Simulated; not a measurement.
# I(V) of Re(0001) / 4.5 Å vacuum / Ru(0001), part 2 of 2

How does Re(0001) / 4.5 Å vacuum / Ru(0001) conduct as the bias rises, and where does the voltage fall?

unnamed code; plane-wave DFT, PBEsol, PAW files; density and current solved under bias between two reservoirs (Landauer), atoms on ideal sites; PAW set soft_1 (the session's first sound run).

So far. Step 2 (The bias sweep): The biased cycles converged, and the potential of a lead differs from one period to the next by at most 127 meV, more than the few hundredths of an eV wanted.

### Step 3. Slope of the curve

This step: plane-wave DFT, PBEsol, PAW files; density and current solved under bias between two reservoirs (Landauer), differences of the sweep; PAW set soft_1.

Table of dI/dV by differences by bias:

```tsv
bias (V)	dI/dV by differences (G0 a cell)
-0.750	0.116
-0.250	0.151
0.250	0.111
0.750	0.122
```

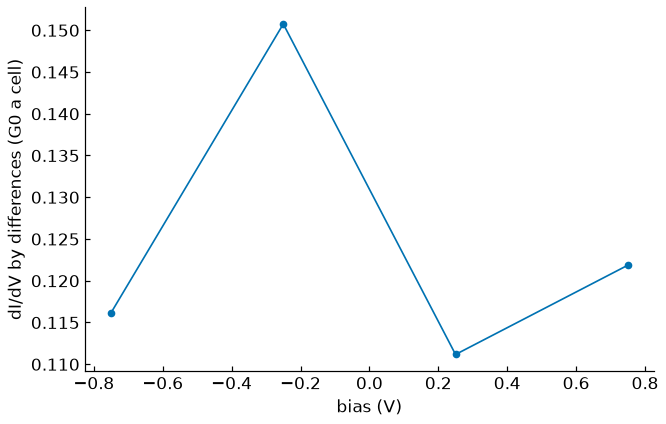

dI/dV by differences against bias.

Rectification, by row:

```tsv
|V| (V)	I(+V) / |I(-V)|
0.5	0.7375
1	0.8731
```

### Step 4. The same junction, with changed settings: output.current_voltage.de = 0.02

The run is repeated with changed settings as a check of sensitivity.

This step: plane-wave DFT, PBEsol, PAW files; density and current solved under bias between two reservoirs (Landauer), atoms on ideal sites; changed: output.current_voltage.de = 0.02; PAW set soft_1.

The input, input.yaml:

```yaml
crystal:
  lattice:
    - [2.7608, 0.0, 0.0]
    - [-1.3804, 2.3909229348, 0.0]
    - [0.0, 0.0, 63.4124637116]
  atoms:
    - { symbol: Re, position: [0.3333333333, 0.6666666667, 0.1103883935] }
    - { symbol: Re, position: [0.6666666667, 0.3333333333, 0.145540789] }
    - { symbol: Re, position: [0.3333333333, 0.6666666667, 0.1806931844] }
    - { symbol: Re, position: [0.6666666667, 0.3333333333, 0.2158455799] }
    - { symbol: Re, position: [0.3333333333, 0.6666666667, 0.2509979753] }
    - { symbol: Re, position: [0.6666666667, 0.3333333333, 0.2861503707] }
    - { symbol: Re, position: [0.3333333333, 0.6666666667, 0.3213027662] }
    - { symbol: Re, position: [0.6666666667, 0.3333333333, 0.3564551616] }
    - { symbol: Re, position: [0.3333333333, 0.6666666667, 0.391607557] }
    - { symbol: Re, position: [0.6666666667, 0.3333333333, 0.4267599525] }
    - { symbol: Re, position: [0.3333333333, 0.6666666667, 0.4619123479] }
    - { symbol: Ru, position: [0.3333333333, 0.6666666667, 0.5328763152] }
    - { symbol: Ru, position: [0.6666666667, 0.3333333333, 0.5653067962] }
    - { symbol: Ru, position: [0.3333333333, 0.6666666667, 0.5977372772] }
    - { symbol: Ru, position: [0.6666666667, 0.3333333333, 0.6301677583] }
    - { symbol: Ru, position: [0.3333333333, 0.6666666667, 0.6625982393] }
    - { symbol: Ru, position: [0.6666666667, 0.3333333333, 0.6950287203] }
    - { symbol: Ru, position: [0.3333333333, 0.6666666667, 0.7274592013] }
    - { symbol: Ru, position: [0.6666666667, 0.3333333333, 0.7598896824] }
    - { symbol: Ru, position: [0.3333333333, 0.6666666667, 0.7923201634] }
    - { symbol: Ru, position: [0.6666666667, 0.3333333333, 0.8247506444] }
    - { symbol: Ru, position: [0.3333333333, 0.6666666667, 0.8571811254] }
    - { symbol: Ru, position: [0.6666666667, 0.3333333333, 0.8896116065] }
kpoints:
  mp_grid: { grid: [8, 8, 1] }
hamiltonian:
  xc: pbesol
  pseudopotentials: { kind: paw, paw: { folder: soft_1 }, xc_functional: pbe }
scf:
  occupations: { method: fermi_dirac, width: 0.1 }
  max_iter: 80
output:
  current_voltage:
    leads: [[4, 6], [16, 18]]
    bias: [0.5, -0.5, 1.0, -1.0]
    kmesh: [18, 18]
    de: 0.02
    electrode_ends: [10, 11]
  write_potential: true
  write_density: true
  volumetric_format: npy
```

Command:

```
> dft run input.yaml --threads 4 --pin off --max-ram 15360MiB --backend cpu --events-out ev --progress --plain --runs-dir out
```

Numbers of over 12 decimals in the logs are rounded to 6 here.

What it wrote:

```text
[...]
Crystal: 23 atoms, lattice volume = 418.577 Å³
Basis set: ecut = 420 eV, 8149 PW (Γ)
Bands: 215, of which v1, the nominal top of the filled ones, is band 179 counted from 1 (178 counted from 0)
Symmetry: 6 space group operations
[...]
k-points: 10 of 64 (time reversal used)
[...]
SCF iter   1: F=—  HF=-187934.207599 eV  |F-HF|=—  |Δ(HF+E_count)|=         —  Δρ=1.20e-1  dr2=5.08e3  ethr=3.10e-3  ⟨swp⟩=7.3  Hψ=8407  notcnv=0  defer=2
[...]
SCF iter  12: F=-187915.352291 eV  HF=-187915.352291 eV  |F-HF|=3.02e-8  |Δ(HF+E_count)|=   2.62e-8  Δρ=1.78e-6  dr2=4.73e-8  ethr=2.80e-11  ⟨swp⟩=11.0  Hψ=6532  notcnv=0
SCF 1 converged in 12 iterations: F = -187915.352291 eV  dr2 = 4.73e-8
[...]
bias +0 V, iteration  1: dr2 2.23e-1 eV, mean Fermi level 17.1760 eV
bias +0 V, iteration  2: dr2 4.84e-3 eV, mean Fermi level 17.1770 eV
bias +0 V, iteration  3: dr2 1.32e-3 eV, mean Fermi level 17.1772 eV
bias +0 V, iteration  4: dr2 2.24e-4 eV, mean Fermi level 17.1778 eV
bias +0 V, iteration  5: dr2 1.08e-5 eV, mean Fermi level 17.1782 eV
bias +0 V, iteration  6: dr2 5.34e-7 eV, mean Fermi level 17.1783 eV
bias +0 V, iteration  7: dr2 4.94e-8 eV, mean Fermi level 17.1784 eV
bias +0.5 V, iteration  1: dr2 4.95e2 eV, mean Fermi level 17.2059 eV
bias +0.5 V, iteration  2: dr2 8.59e1 eV, mean Fermi level 17.1892 eV
bias +0.5 V, iteration  3: dr2 2.96e0 eV, mean Fermi level 17.1873 eV
bias +0.5 V, iteration  4: dr2 4.05e-3 eV, mean Fermi level 17.1856 eV
bias +0.5 V, iteration  5: dr2 8.66e-4 eV, mean Fermi level 17.1862 eV
bias +0.5 V, iteration  6: dr2 4.83e-4 eV, mean Fermi level 17.1867 eV
bias +0.5 V, iteration  7: dr2 6.51e-5 eV, mean Fermi level 17.1865 eV
bias +0.5 V, iteration  8: dr2 3.50e-6 eV, mean Fermi level 17.1864 eV
bias +0.5 V, iteration  9: dr2 4.58e-7 eV, mean Fermi level 17.1864 eV
bias +0.5 V, iteration 10: dr2 4.41e-8 eV, mean Fermi level 17.1864 eV
bias -0.5 V, iteration  1: dr2 2.06e0 eV, mean Fermi level 17.1693 eV
bias -0.5 V, iteration  2: dr2 1.59e-1 eV, mean Fermi level 17.1688 eV
bias -0.5 V, iteration  3: dr2 8.08e-3 eV, mean Fermi level 17.1698 eV
bias -0.5 V, iteration  4: dr2 2.67e-4 eV, mean Fermi level 17.1695 eV
bias -0.5 V, iteration  5: dr2 2.26e-5 eV, mean Fermi level 17.1695 eV
bias -0.5 V, iteration  6: dr2 7.68e-7 eV, mean Fermi level 17.1695 eV
bias -0.5 V, iteration  7: dr2 1.79e-7 eV, mean Fermi level 17.1695 eV
bias -0.5 V, iteration  8: dr2 2.28e-8 eV, mean Fermi level 17.1695 eV
bias +1 V, iteration  1: dr2 5.19e0 eV, mean Fermi level 17.1909 eV
bias +1 V, iteration  2: dr2 7.68e-1 eV, mean Fermi level 17.1914 eV
bias +1 V, iteration  3: dr2 5.38e-2 eV, mean Fermi level 17.1923 eV
bias +1 V, iteration  4: dr2 5.05e-3 eV, mean Fermi level 17.1915 eV
bias +1 V, iteration  5: dr2 1.71e-3 eV, mean Fermi level 17.1907 eV
bias +1 V, iteration  6: dr2 1.12e-4 eV, mean Fermi level 17.1906 eV
bias +1 V, iteration  7: dr2 6.07e-6 eV, mean Fermi level 17.1905 eV
bias +1 V, iteration  8: dr2 9.83e-7 eV, mean Fermi level 17.1906 eV
bias +1 V, iteration  9: dr2 9.43e-8 eV, mean Fermi level 17.1906 eV
bias -1 V, iteration  1: dr2 2.42e0 eV, mean Fermi level 17.1772 eV
bias -1 V, iteration  2: dr2 1.78e-1 eV, mean Fermi level 17.1764 eV
bias -1 V, iteration  3: dr2 1.95e-2 eV, mean Fermi level 17.1768 eV
bias -1 V, iteration  4: dr2 1.57e-3 eV, mean Fermi level 17.1767 eV
bias -1 V, iteration  5: dr2 3.67e-4 eV, mean Fermi level 17.1756 eV
bias -1 V, iteration  6: dr2 1.87e-5 eV, mean Fermi level 17.1758 eV
bias -1 V, iteration  7: dr2 2.35e-6 eV, mean Fermi level 17.1760 eV
bias -1 V, iteration  8: dr2 1.88e-7 eV, mean Fermi level 17.1760 eV
bias -1 V, iteration  9: dr2 3.36e-8 eV, mean Fermi level 17.1760 eV
transmission: 160 of 1591 steps passed
transmission: 319 of 1591 steps passed
[...]
transmission: 1591 of 1591 steps passed
[...]
SCF converged after 12 iterations
Free energy (F): -187915.352291 eV
[...]
Internal energy: -187914.649402 eV  (E = F + TS)
E sigma→0 (E₀):  -187915.000846 eV
Entropy (-TS):   -0.702889 eV (-30.560 meV/atom)
Fermi energy:    17.170041 eV
[...]
--- Band table (eV; the first three rows and the last of 10) ---
  k-point 0: bands = [... 175 lower, 16.0917, 16.0917, 16.1183, 16.2384, 16.2384, 16.2948, 16.2948, 16.3754, ... 32 higher]
  k-point 1: bands = [... 175 lower, 16.0581, 16.1315, 16.1965, 16.2296, 16.2644, 16.3000, 16.3204, 16.3858, ... 32 higher]
  k-point 2: bands = [... 175 lower, 16.4874, 16.5208, 16.6478, 16.6858, 16.7744, 16.7978, 16.8222, 16.8940, ... 32 higher]
  k-point 9: bands = [... 175 lower, 17.3234, 17.7001, 17.7747, 17.8322, 17.9069, 18.1988, 18.2127, 18.2314, ... 32 higher]
--- Current–voltage curve ---
[...]
electrodes : end at 29.29 and 33.79 Å
  density    : 278 bands, filled at a thermal energy of 1.000e-1 eV; current at 300 K
[...]
-0.5    -5.8399e-6          -5.0180e-6           -5.8443e-6       1.4395e-8     -0.416          -2.57e-3           68.8   8
[...]
-1    -1.0343e-5          -1.1072e-5           -1.0327e-5       3.2075e-8     -0.857          -4.15e-3           94.6   9
  At 0 V the conductance is 8.1378e-6 S, 1.2328e14 S/m².
```

Wall time 20 min (4 threads of Arm Neoverse V1, shared host); peak memory 3 GiB; 64 min of CPU time.

Numbers from this step:

```
conductance at 0 V per cell : 0.1050 G₀
current at 1 V              : 9.04e-6 A
```

Cell area 6.601 Å². The current through one cell, I by bias:

```tsv
bias (V)	current through one cell, I (μA)
-1.000	-10.3
-0.500	-5.84
0.000	0
0.500	4.31
1.000	9.04
```

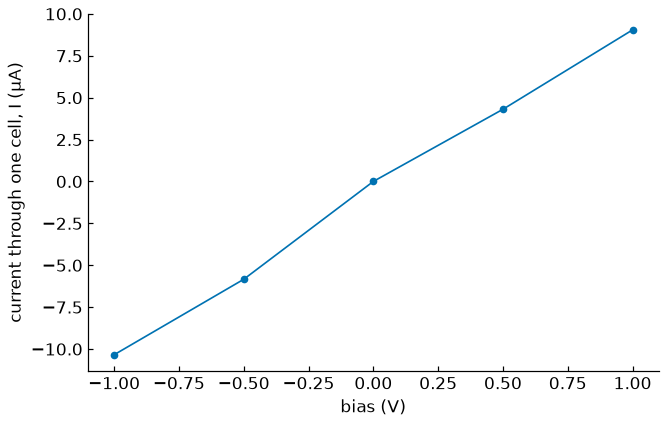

Current through one cell, I, plotted against bias.

Curves for up to five of the biases; the window between the two Fermi levels is ±V/2. Table of transmission per spin, zone mean by energy, zero at the mean Fermi level; read off at these points:

```tsv
energy (eV)	0 V	0.5 V	-0.5 V	1 V	-1 V
-0.72	-	-	-	0.166	0.0760
-0.70	-	-	-	0.156	0.0836
-0.60	-	-	-	0.141	0.0448
-0.50	-	0.144	0.139	0.100	0.0617
-0.40	-	0.152	0.0949	0.126	0.0464
-0.30	-	0.126	0.101	0.157	0.0759
-0.20	0.0966	0.125	0.0754	0.119	0.114
-0.14	0.120	0.123	0.109	0.134	0.146
-0.10	0.112	0.116	0.123	0.153	0.189
0.00	0.0896	0.0656	0.149	0.160	0.144
0.06	0.165	0.117	0.183	0.176	0.140
0.08	0.157	0.117	0.207	0.192	0.143
0.10	0.154	0.130	0.206	0.123	0.147
0.14	0.155	0.0898	0.210	0.107	0.149
0.16	0.170	0.0802	0.203	0.124	0.157
0.20	0.155	0.0837	0.178	0.0960	0.166
0.30	-	0.147	0.163	0.109	0.179
0.34	-	0.147	0.192	0.107	0.200
0.40	-	0.143	0.150	0.0519	0.160
0.50	-	0.153	0.137	0.0719	0.152
0.60	-	-	-	0.0863	0.163
0.70	-	-	-	0.122	0.159
```

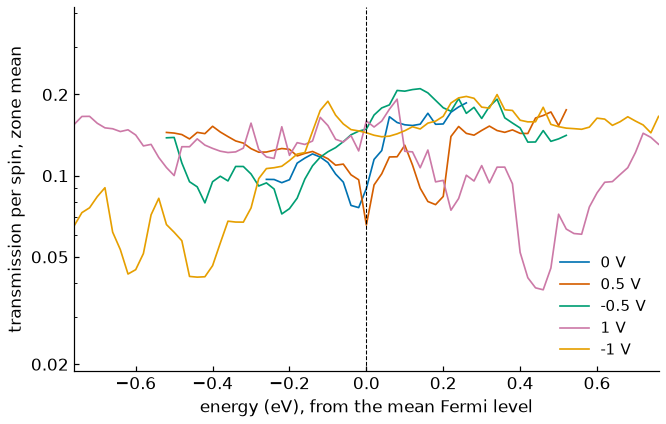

Transmission per spin, zone mean, plotted against energy.

Open channels of the leads at 0 V, zone mean against energy, zero at the Fermi level:

```tsv
energy (eV)	channels left	channels right
-0.260	1.36	1.52
-0.200	1.41	1.43
-0.140	1.41	1.47
-0.080	1.30	1.47
-0.020	1.22	1.54
0.000	1.31	1.51
0.020	1.33	1.51
0.080	1.35	1.49
0.140	1.30	1.45
0.200	1.34	1.40
0.260	1.34	1.36
```

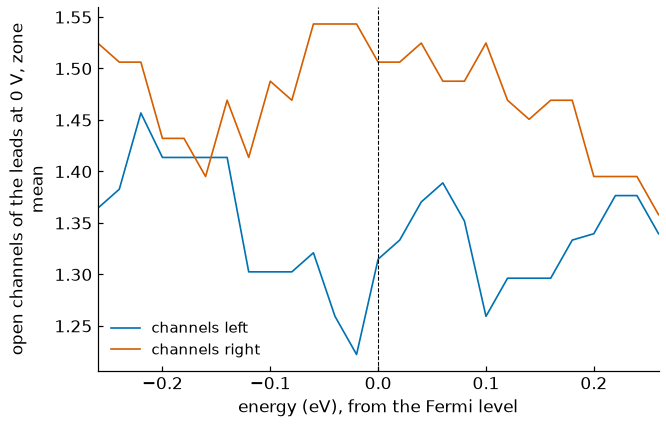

Open channels of the leads at 0 V, zone mean, plotted against energy.

Hartree potential energy less that at 0 V, planar mean against z:

```tsv
z (Å)	0.5 V (eV)	-0.5 V (eV)	1 V (eV)	-1 V (eV)
0	0.00596	-0.0116	0.0148	-0.00818
5	0.241	-0.241	0.480	-0.470
10	0.257	-0.258	0.511	-0.500
15	0.251	-0.251	0.499	-0.491
20	0.238	-0.237	0.464	-0.472
25	0.219	-0.190	0.412	-0.401
30	0.191	-0.124	0.368	-0.294
35	-0.210	0.185	-0.391	0.362
40	-0.219	0.196	-0.446	0.400
45	-0.224	0.211	-0.455	0.446
50	-0.237	0.234	-0.480	0.488
55	-0.242	0.242	-0.489	0.499
60	-0.159	0.153	-0.314	0.321
```

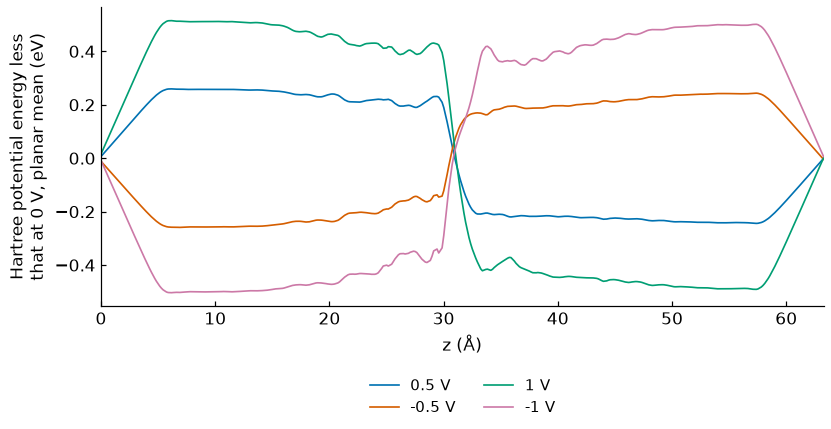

Hartree potential energy less that at 0 V, planar mean, plotted against z.

With the changed settings the conductance at 0 V moves by 0.31 % from the earlier run's 1.2e14 S/m².

### Step 5. Outcome

```yaml
conductance_at_0_v: 1.2e14 S/m²
current_density_at_minus_1_v: -1.57e14 A/m²
current_density_at_minus_0p5_v: -8.85e13 A/m²
current_density_at_0p5_v: 6.52e13 A/m²
current_density_at_1_v: 1.37e14 A/m²
voltage_drop_at_1_v: 0.885 V
```

What this shows: The junction passes 1.4e14 A/m² at 1 V and has a conductance of 1.2e14 S/m² at 0 V. With 0.10 G0 per surface cell the junction lies between tunnelling and contact. 88.5 % of the bias falls between the cuts in the two leads at 1 V, the rest at the reservoirs. From 0.5 to 1 V in size, I/V changes by a factor of 1.0 on the positive branch (near linear) and 0.89 on the negative one (near linear). At ±1 V the current is 1.1 times larger when the upper lead has the higher Fermi level, and the half mesh gives the same sense (1.6). The leads' potential fails to repeat by up to 127 meV, more than the few hundredths of an eV wanted. On every other k-point the current differs by up to 22 % (at 1 V), so the mesh isn't converged. Spin-orbit coupling is left out, which matters for Re. Ru(0001) is stretched by 2.0 % in plane to fit Re(0001), at its own atomic volume.

[Logs are printed without paths, hosts, clocks, repeated set-up lines and the standing remarks that a program may print on its own settings, such as how far it seeks lower states.]

[Hosts, paths, dates, database ids (printed as entryN), source tags and the programs' standing remarks are cut or masked in the printed files.]
